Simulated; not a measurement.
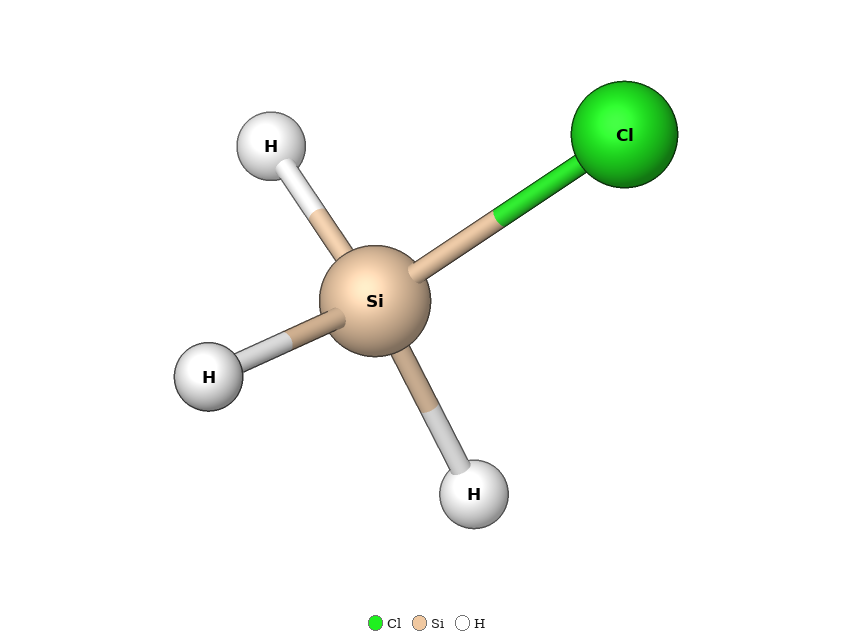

The picture shows a molecular structure as a ball-and-stick model. Every bond is drawn as one stick, whatever its order.

The computed structure is the end point of a PBE0-D4/def2-TZVP optimisation.

**Which formula does it have?**

ClH3Si, 5 atoms: 1 chlorine, 3 hydrogen and 1 silicon.

**Give the symmetry (Schoenflies symbol).**

C3v.

**How many atoms are distinct by symmetry?**

3: 1 Cl, 1 Si, 3 H.

**How many bonds of each kind are drawn?**

3 Si–H, 1 Cl–Si. Sticks follow a distance rule.

Time and hardware: the PBE0-D4/def2-TZVP relaxation behind this (5 atoms in its input) took 1.9 s of wall time on 4 threads of Arm Neoverse V1. The host was shared with other jobs. The program was a development build.
